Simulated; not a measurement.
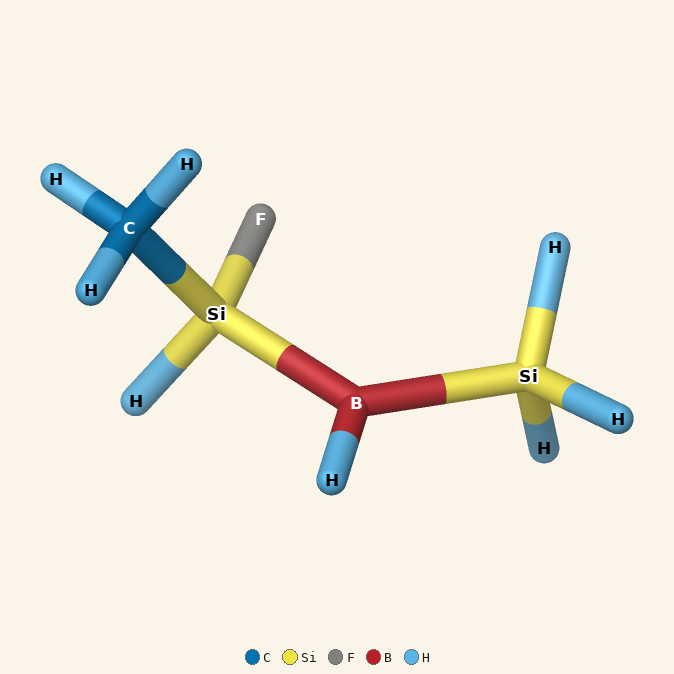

Rendered structure (stick style).

> Which formula does it have?

CH8BFSi2, 13 atoms: 1 carbon, 8 hydrogen, 1 boron, 1 fluorine and 2 silicon.

> Write the SMILES.

C[Si@@H](F)B[SiH3]

> Name some functional groups or characteristic bonds that it holds.

Among them: Si–H bond, B–H bond.

More results for the same structure follow; atom numbers are the same in all pictures, views and colours differ. The computed structure is the end point of a PBE0-D4/def2-TZVP optimisation.

Shape

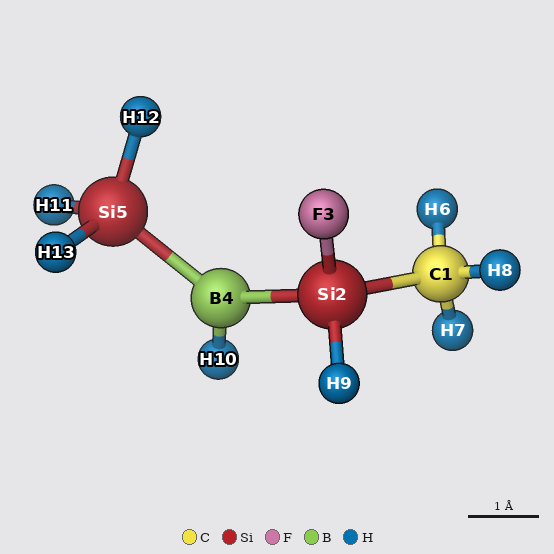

Give the bond lengths.

```
   bond  length (Å)   order
 C1–Si2       1.866  single
  C1–H6       1.092  single
  C1–H7       1.093  single
  C1–H8       1.093  single
 Si2–F3       1.612  single
 Si2–B4       2.001  single
 Si2–H9       1.493  single
 B4–Si5       2.004  single
 B4–H10       1.199  single
Si5–H11       1.488  single
Si5–H12       1.488  single
Si5–H13       1.496  single
```

Levels of theory compared

Program: an electronic-structure code.

Tabulate dipole (D), HOMO–LUMO gap (eV), HOMO energy (eV) at these levels: B3LYP-D4/def2-TZVPP; PBE-D4/def2-TZVPP; r2SCAN-D4/def2-TZVPP; ωB97M-V/def2-TZVPP.

```csv
level,dipole (D),HOMO–LUMO gap (eV),HOMO energy (eV)
B3LYP-D4/def2-TZVPP,1.91,4.56,−7.63
PBE-D4/def2-TZVPP,1.81,2.77,−6.61
r2SCAN-D4/def2-TZVPP,1.87,3.28,−6.87
ωB97M-V/def2-TZVPP,1.90,8.98,−9.93
```

Vibrations

Harmonic vibrations computed with RKS PBE0-D4/def2-TZVP at a stationary point of the same level.

> List the wavenumbers.

33 modes: 36, 48, 90, 151, 182, 249, 294, 358, 467, 595, 607, 677, 712, 752, 767, 824, 856, 888, 906, 915, 947, 954, 1271, 1443, 1450, 2179, 2181, 2215, 2222, 2606, 3051, 3139, 3140 cm⁻¹.

Charges

The questions are on Mulliken charges. Properties computed with RKS PBE0-D4/def2-TZVP.

> Which atom carries the highest charge (most positive or least negative)?

Si2 (0.48 e).

> And the lowest?

C1 (−0.51 e).

List the Mulliken charges.

```json
{"atom": "C1", "value (e)": "−0.51"}
{"atom": "Si2", "value (e)": "0.48"}
{"atom": "F3", "value (e)": "−0.33"}
{"atom": "B4", "value (e)": "−0.05"}
{"atom": "Si5", "value (e)": "0.01"}
{"atom": "H6", "value (e)": "0.15"}
{"atom": "H7", "value (e)": "0.14"}
{"atom": "H8", "value (e)": "0.15"}
{"atom": "H9", "value (e)": "−0.05"}
{"atom": "H10", "value (e)": "0.06"}
{"atom": "H11", "value (e)": "−0.02"}
{"atom": "H12", "value (e)": "−0.01"}
{"atom": "H13", "value (e)": "−0.01"}
```

Mulliken values depend strongly on the basis set and can even reverse the polarity of a bond.

Wall-clock times with 13 atoms in the input: PBE-D4/def2-TZVPP single point, 2.2 s; r2SCAN-D4/def2-TZVPP single point, 3 s; B3LYP-D4/def2-TZVPP single point, 4 s; wB97M-V/def2-TZVPP single point, 9 s; PBE0-D4/def2-TZVP relaxation, 43 s; PBE0-D4/def2-TZVP vibrational analysis, 1.9 min. They ran on 4 threads (processor not recorded). This isn't a like-for-like benchmark. The program was a development build.
